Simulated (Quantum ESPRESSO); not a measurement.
**GaSb: relaxation of cell and atoms**

The run: relaxation of cell and atoms of GaSb (I-4m2, 2 atoms in the cell). Method and program: Kohn-Sham DFT of a periodic cell, PBE, SSSP 1.3 efficiency PBE (Quantum ESPRESSO 7.5).

The run did not end well.

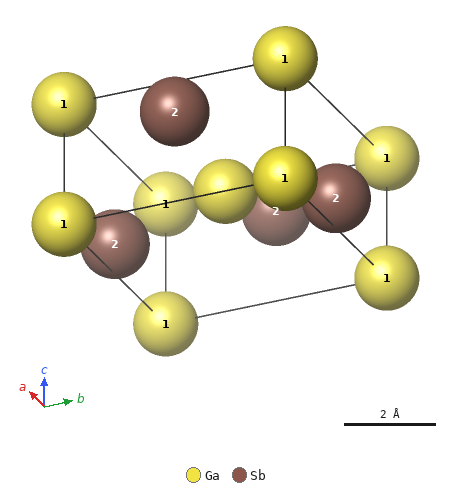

Fig. 1: The structure as given in the input (spheres-only view of the cell 2 times as large as that of the calculation, set on its symmetry axes, seen at an oblique angle; atoms are numbered from 1 in the order of the input). An atom can appear more than once, as a periodic image.

## Input file
```
&CONTROL
  calculation = 'vc-relax'
  prefix = 'pwscf'
  outdir = './tmp'
  pseudo_dir = './pseudo'
  tprnfor = .true.
  tstress = .true.
  disk_io = 'low'
  nstep = 40
  forc_conv_thr = 0.0004
  etot_conv_thr = 1d-05
/
&SYSTEM
  ibrav = 0
  nat = 2
  ntyp = 2
  ecutwfc = 70
  ecutrho = 560
  nbnd = 21
  occupations = 'smearing'
  smearing = 'gaussian'
  degauss = 0.00734986
/
&ELECTRONS
  conv_thr = 4d-10
  electron_maxstep = 120
  mixing_beta = 0.5
/
&IONS
  ion_dynamics = 'bfgs'
/
&CELL
  cell_dynamics = 'bfgs'
  press = 90
  press_conv_thr = 0.3
/
ATOMIC_SPECIES
Ga    69.7230 Ga.pbe-dn-kjpaw_psl.1.0.0.UPF
Sb   121.7600 sb_pbe_v1.4.uspp.F.UPF
CELL_PARAMETERS angstrom
  -2.6750000000    2.6750000000    1.4750000000
   2.6750000000   -2.6750000000    1.4750000000
   2.6750000000    2.6750000000   -1.4750000000
ATOMIC_POSITIONS crystal
Ga     0.0000000000    0.0000000000    0.0000000000
Sb     0.7500000000    0.2500000000    0.5000000000
K_POINTS automatic
23 23 23 0 0 0
```

Run as:
```bash
OMP_NUM_THREADS=1 pw.x -in pw.in > pw.out
```

## Output
```
This program is part of the open-source Quantum ESPRESSO suite
     for quantum simulation of materials; please cite
         "P. Giannozzi et al., J. Phys.:Condens. Matter 21 395502 (2009);
         "P. Giannozzi et al., J. Phys.:Condens. Matter 29 465901 (2017);
         "P. Giannozzi et al., J. Chem. Phys. 152 154105 (2020);
          URL
     in publications or presentations arising from this work. More details at

     file Ga.pbe-dn-kjpaw_psl.1.0.0.UPF: wavefunction(s)  4S renormalized
     Message from routine setup:
     using ibrav=0 with symmetry is DISCOURAGED, use correct ibrav instead

     G-vector sticks info
     --------------------
     sticks:   dense  smooth     PW     G-vecs:    dense   smooth      PW
     Sum        1765     893    289                63641    22527    4077

     Using Slab Decomposition

     bravais-lattice index     =            0
     lattice parameter (alat)  =       7.6731  a.u.
     unit-cell volume          =     284.9025 (a.u.)^3
     number of atoms/cell      =            2
     number of atomic types    =            2
     number of electrons       =        28.00
     number of Kohn-Sham states=           21
     kinetic-energy cutoff     =      70.0000  Ry
     charge density cutoff     =     560.0000  Ry
     scf convergence threshold =      4.0E-10
     mixing beta               =       0.5000
     number of iterations used =            8  plain     mixing
     energy convergence thresh.=      1.0E-05
     force convergence thresh. =      4.0E-04
     press convergence thresh. =      3.0E-01
     Exchange-correlation=  SLA  PW   PBX  PBC
                           (   1   4   3   4   0   0   0)
     nstep                     =           40

     celldm(1)=   7.673050  celldm(2)=   0.000000  celldm(3)=   0.000000
     celldm(4)=   0.000000  celldm(5)=   0.000000  celldm(6)=   0.000000

     crystal axes: (cart. coord. in units of alat)
               a(1) = (  -0.658802   0.658802   0.363264 )
               a(2) = (   0.658802  -0.658802   0.363264 )
               a(3) = (   0.658802   0.658802  -0.363264 )

     reciprocal axes: (cart. coord. in units 2 pi/alat)
               b(1) = ( -0.000000  0.758954  1.376408 )
               b(2) = (  0.758954 -0.000000  1.376408 )
               b(3) = (  0.758954  0.758954  0.000000 )

     PseudoPot. # 1 for Ga read from file:
     Ga.pbe-dn-kjpaw_psl.1.0.0.UPF
     Pseudo is Projector augmented-wave + core cor, Zval = 13.0
     Generated using "atomic" code by A. Dal Corso  v.5.1
     Shape of augmentation charge: PSQ
     Using radial grid of 1205 points,  6 beta functions with:
                l(1) =   0
                l(2) =   0
                l(3) =   1
                l(4) =   1
                l(5) =   2
                l(6) =   2
     Q(r) pseudized with 0 coefficients

     PseudoPot. # 2 for Sb read from file:
     sb_pbe_v1.4.uspp.F.UPF
     Pseudo is Ultrasoft + core correction, Zval = 15.0
     Generated by new atomic code, or converted to UPF format
     Using radial grid of  891 points,  6 beta functions with:
                l(1) =   0
                l(2) =   0
                l(3) =   1
                l(4) =   1
                l(5) =   2
                l(6) =   2
     Q(r) pseudized with  8 coefficients,  rinner =    1.350   1.350   1.350
                                                       1.350   1.350

     atomic species   valence    mass     pseudopotential
     Ga               13.00    69.72300     Ga( 1.00)
     Sb               15.00   121.76000     Sb( 1.00)

      8 Sym. Ops. (no inversion) found

   Cartesian axes

     site n.     atom                  positions (alat units)
         1        Ga     tau(   1) = (   0.0000000   0.0000000   0.0000000  )
         2        Sb     tau(   2) = (   0.0000000   0.6588016   0.1816322  )

     number of k points=   936  Gaussian smearing, width (Ry)=  0.0073

     Number of k-points >= 100: set verbosity='high' to print them.

     Dense  grid:    63641 G-vectors     FFT dimensions: (  60,  60,  60)

     Smooth grid:    22527 G-vectors     FFT dimensions: (  45,  45,  45)

     Initial potential from superposition of free atoms

     starting charge      26.9970, renormalised to      28.0000
     Starting wfcs are   18 randomized atomic wfcs +    3 random wfcs

     Self-consistent Calculation

     iteration #  1     ecut=    70.00 Ry     beta= 0.50
     Davidson diagonalization with overlap
     ethr =  1.00E-02,  avg # of iterations =  5.3

     total energy              =    -462.70303459 Ry
     estimated scf accuracy    <       0.69517187 Ry

     iteration #  2     ecut=    70.00 Ry     beta= 0.50
     Davidson diagonalization with overlap
     ethr =  2.48E-03,  avg # of iterations =  2.0

     total energy              =    -462.83332543 Ry
     estimated scf accuracy    <       0.01782115 Ry

     iteration #  3     ecut=    70.00 Ry     beta= 0.50
     Davidson diagonalization with overlap
     c_bands:  1 eigenvalues not converged
     ethr =  6.36E-05,  avg # of iterations =  9.8

     total energy              =    -462.86026580 Ry
     estimated scf accuracy    <       0.01044016 Ry

     iteration #  4     ecut=    70.00 Ry     beta= 0.50
     Davidson diagonalization with overlap
     ethr =  3.73E-05,  avg # of iterations =  1.8

     total energy              =    -462.86172045 Ry
     estimated scf accuracy    <       0.00478830 Ry

     iteration #  5     ecut=    70.00 Ry     beta= 0.50
     Davidson diagonalization with overlap
     ethr =  1.71E-05,  avg # of iterations =  5.1

     total energy              =    -462.86231599 Ry
     estimated scf accuracy    <       0.00010374 Ry

     iteration #  6     ecut=    70.00 Ry     beta= 0.50
     Davidson diagonalization with overlap
     c_bands:  1 eigenvalues not converged
     c_bands:  1 eigenvalues not converged
     c_bands:  1 eigenvalues not converged
     c_bands:  1 eigenvalues not converged
     c_bands:  1 eigenvalues not converged
     ethr =  3.70E-07,  avg # of iterations =  6.4

     total energy              =    -462.86246842 Ry
     estimated scf accuracy    <       0.00009725 Ry

     iteration #  7     ecut=    70.00 Ry     beta= 0.50
     Davidson diagonalization with overlap
     c_bands:  1 eigenvalues not converged
     ethr =  3.47E-07,  avg # of iterations =  1.1

     total energy              =    -462.86246843 Ry
     estimated scf accuracy    <       0.00001391 Ry

     iteration #  8     ecut=    70.00 Ry     beta= 0.50
     Davidson diagonalization with overlap
     c_bands:  1 eigenvalues not converged
     ethr =  4.97E-08,  avg # of iterations =  5.0

     total energy              =    -462.86247500 Ry
     estimated scf accuracy    <       0.00001254 Ry

     iteration #  9     ecut=    70.00 Ry     beta= 0.50
     Davidson diagonalization with overlap
     ethr =  4.48E-08,  avg # of iterations =  1.0

     total energy              =    -462.86247352 Ry
     estimated scf accuracy    <       0.00000748 Ry

     iteration # 10     ecut=    70.00 Ry     beta= 0.50
     Davidson diagonalization with overlap
     ethr =  2.67E-08,  avg # of iterations =  1.0

     total energy              =    -462.86247343 Ry
     estimated scf accuracy    <       0.00000117 Ry

     iteration # 11     ecut=    70.00 Ry     beta= 0.50
     Davidson diagonalization with overlap
     ethr =  4.17E-09,  avg # of iterations =  5.5

     total energy              =    -462.86247420 Ry
     estimated scf accuracy    <       0.00000085 Ry

     iteration # 12     ecut=    70.00 Ry     beta= 0.50
     Davidson diagonalization with overlap
     ethr =  3.04E-09,  avg # of iterations =  1.0

     total energy              =    -462.86247413 Ry
     estimated scf accuracy    <       0.00000029 Ry

     iteration # 13     ecut=    70.00 Ry     beta= 0.50
     Davidson diagonalization with overlap
     ethr =  1.02E-09,  avg # of iterations =  5.0

     total energy              =    -462.86247412 Ry
     estimated scf accuracy    <       0.00000150 Ry

     iteration # 14     ecut=    70.00 Ry     beta= 0.50
     Davidson diagonalization with overlap
     ethr =  1.02E-09,  avg # of iterations =  4.4

     total energy              =    -462.86247419 Ry
     estimated scf accuracy    <       0.00000006 Ry

     iteration # 15     ecut=    70.00 Ry     beta= 0.50
     Davidson diagonalization with overlap
     ethr =  2.25E-10,  avg # of iterations =  1.5

     total energy              =    -462.86247419 Ry
     estimated scf accuracy    <          8.7E-09 Ry

     iteration # 16     ecut=    70.00 Ry     beta= 0.50
     Davidson diagonalization with overlap
     ethr =  3.10E-11,  avg # of iterations =  5.0

     total energy              =    -462.86247420 Ry
     estimated scf accuracy    <          2.0E-09 Ry

     iteration # 17     ecut=    70.00 Ry     beta= 0.50
     Davidson diagonalization with overlap
     ethr =  7.23E-12,  avg # of iterations =  2.0

     End of self-consistent calculation

     Number of k-points >= 100: set verbosity='high' to print the bands.

     the Fermi energy is    12.1795 ev

!    total energy              =    -462.86247420 Ry
     estimated scf accuracy    <          9.6E-12 Ry
     smearing contrib. (-TS)   =      -0.00026478 Ry
     internal energy E=F+TS    =    -462.86220942 Ry

     The total energy is F=E-TS. E is the sum of the following terms:
     one-electron contribution =    -158.01988428 Ry
     hartree contribution      =     103.77964266 Ry
     xc contribution           =     -82.32989171 Ry
     ewald contribution        =    -215.12577326 Ry
     one-center paw contrib.   =    -111.16630283 Ry

     convergence has been achieved in  17 iterations

     Forces acting on atoms (cartesian axes, Ry/au):

     atom    1 type  1   force =     0.00000000    0.00000000    0.00000000
     atom    2 type  2   force =     0.00000000    0.00000000    0.00000000

     Total force =     0.000000     Total SCF correction =     0.000000

     Computing stress (Cartesian axis) and pressure

          total   stress  (Ry/bohr**3)                   (kbar)     P=       96.41
   0.00060841  -0.00000000  -0.00000000           89.50       -0.00       -0.00
  -0.00000000   0.00060841   0.00000000           -0.00       89.50        0.00
   0.00000000  -0.00000000   0.00074936            0.00       -0.00      110.23

     BFGS Geometry Optimization
     Energy error            =      1.3E-04 Ry
     Gradient error          =      0.0E+00 Ry/Bohr
     Cell gradient error     =      2.0E+01 kbar

     number of scf cycles    =   1
     number of bfgs steps    =   0

     enthalpy           new  =    -462.6881687218 Ry

     new trust radius        =       0.0116087630 bohr
     new conv_thr            =       0.0000000004 Ry

     new unit-cell volume =    285.83360 a.u.^3 (    42.35617 Ang^3 )
     density =      7.50693 g/cm^3

CELL_PARAMETERS (angstrom)
  -2.674772728   2.674772728   1.480072241
   2.674772728  -2.674772728   1.480072241
   2.674772728   2.674772728  -1.480072241

ATOMIC_POSITIONS (crystal)
Ga               0.0000000000        0.0000000000        0.0000000000
Sb               0.7500000000        0.2500000000        0.5000000000

     NEW-OLD atomic charge density approx. for the potential
     New effective cutoffs (rho, wfc):  559.47   70.01

     Self-consistent Calculation

     iteration #  1     ecut=    70.00 Ry     beta= 0.50
     Davidson diagonalization with overlap
     ethr =  1.00E-06,  avg # of iterations =  3.6

     Threshold (ethr) on eigenvalues was too large:
     Diagonalizing with lowered threshold

     Davidson diagonalization with overlap
     ethr =  1.88E-08,  avg # of iterations =  3.8

     total energy              =    -462.86315733 Ry
     estimated scf accuracy    <       0.00000382 Ry

     iteration #  2     ecut=    70.00 Ry     beta= 0.50
     Davidson diagonalization with overlap
     ethr =  1.36E-08,  avg # of iterations =  4.6

     total energy              =    -462.86315898 Ry
     estimated scf accuracy    <       0.00000094 Ry

     iteration #  3     ecut=    70.00 Ry     beta= 0.50
     Davidson diagonalization with overlap
     ethr =  3.35E-09,  avg # of iterations =  3.3

     total energy              =    -462.86315911 Ry
     estimated scf accuracy    <       0.00000031 Ry

     iteration #  4     ecut=    70.00 Ry     beta= 0.50
     Davidson diagonalization with overlap
     ethr =  1.12E-09,  avg # of iterations =  2.0

     total energy              =    -462.86315916 Ry
     estimated scf accuracy    <       0.00000003 Ry

     iteration #  5     ecut=    70.00 Ry     beta= 0.50
     Davidson diagonalization with overlap
     ethr =  1.06E-10,  avg # of iterations =  5.1

     total energy              =    -462.86315918 Ry
     estimated scf accuracy    <       0.00000001 Ry

     iteration #  6     ecut=    70.00 Ry     beta= 0.50
     Davidson diagonalization with overlap
     ethr =  4.69E-11,  avg # of iterations =  1.5

     total energy              =    -462.86315918 Ry
     estimated scf accuracy    <          2.2E-09 Ry

     iteration #  7     ecut=    70.00 Ry     beta= 0.50
     Davidson diagonalization with overlap
     ethr =  7.94E-12,  avg # of iterations =  5.2

     total energy              =    -462.86315918 Ry
     estimated scf accuracy    <          3.6E-09 Ry

     iteration #  8     ecut=    70.00 Ry     beta= 0.50
     Davidson diagonalization with overlap
     ethr =  7.94E-12,  avg # of iterations =  1.0

     total energy              =    -462.86315918 Ry
     estimated scf accuracy    <          1.3E-09 Ry

     iteration #  9     ecut=    70.00 Ry     beta= 0.50
     Davidson diagonalization with overlap
     ethr =  4.62E-12,  avg # of iterations =  3.2

     End of self-consistent calculation

     Number of k-points >= 100: set verbosity='high' to print the bands.

     the Fermi energy is    12.1269 ev

!    total energy              =    -462.86315918 Ry
     estimated scf accuracy    <          6.7E-11 Ry
     smearing contrib. (-TS)   =      -0.00027178 Ry
     internal energy E=F+TS    =    -462.86288740 Ry

     The total energy is F=E-TS. E is the sum of the following terms:
     one-electron contribution =    -158.39880588 Ry
     hartree contribution      =     103.91504675 Ry
     xc contribution           =     -82.32561045 Ry
     ewald contribution        =    -214.88881574 Ry
     one-center paw contrib.   =    -111.16470209 Ry

     convergence has been achieved in   9 iterations

     Forces acting on atoms (cartesian axes, Ry/au):

     atom    1 type  1   force =     0.00000000   -0.00000000    0.00000000
     atom    2 type  2   force =    -0.00000000    0.00000000   -0.00000000

     Total force =     0.000000     Total SCF correction =     0.000000

     Computing stress (Cartesian axis) and pressure

          total   stress  (Ry/bohr**3)                   (kbar)     P=       93.26
   0.00059627   0.00000000   0.00000000           87.71        0.00        0.00
   0.00000000   0.00059627  -0.00000000            0.00       87.71       -0.00
   0.00000000  -0.00000000   0.00070931            0.00       -0.00      104.34

     Energy error            =      1.2E-04 Ry
     Gradient error          =      1.4E-31 Ry/Bohr
     Cell gradient error     =      1.4E+01 kbar

     number of scf cycles    =   2
     number of bfgs steps    =   1

     enthalpy           old  =    -462.6881687218 Ry
     enthalpy           new  =    -462.6882840218 Ry

     CASE: enthalpy          _new < enthalpy          _old

     new trust radius        =       0.0173818044 bohr
     new conv_thr            =            4.0E-12 Ry

     new unit-cell volume =    286.86233 a.u.^3 (    42.50861 Ang^3 )
     density =      7.48001 g/cm^3

CELL_PARAMETERS (angstrom)
  -2.672720948   2.672720948   1.487680602
   2.672720948  -2.672720948   1.487680602
   2.672720948   2.672720948  -1.487680602

ATOMIC_POSITIONS (crystal)
Ga               0.0000000000        0.0000000000        0.0000000000
Sb               0.7500000000        0.2500000000        0.5000000000

     NEW-OLD atomic charge density approx. for the potential
     New effective cutoffs (rho, wfc):  560.31   70.12

     Self-consistent Calculation

     iteration #  1     ecut=    70.00 Ry     beta= 0.50
     Davidson diagonalization with overlap
     c_bands:  1 eigenvalues not converged
```

## Outcome

| quantity | value |
| --- | --- |
| outcome | stopped at the time limit |
| space group (tolerance 0.01 Å) | I-4m2 (119) |
| hardware | 1 thread of Arm Neoverse V2, 24 GiB of memory available, shared host |
| wall time | 52 min |
| peak memory | 1.1 GiB |

## What went wrong

The run was cut off by its time limit, so the output is incomplete. Notes on the run: eigenvalues not converged.
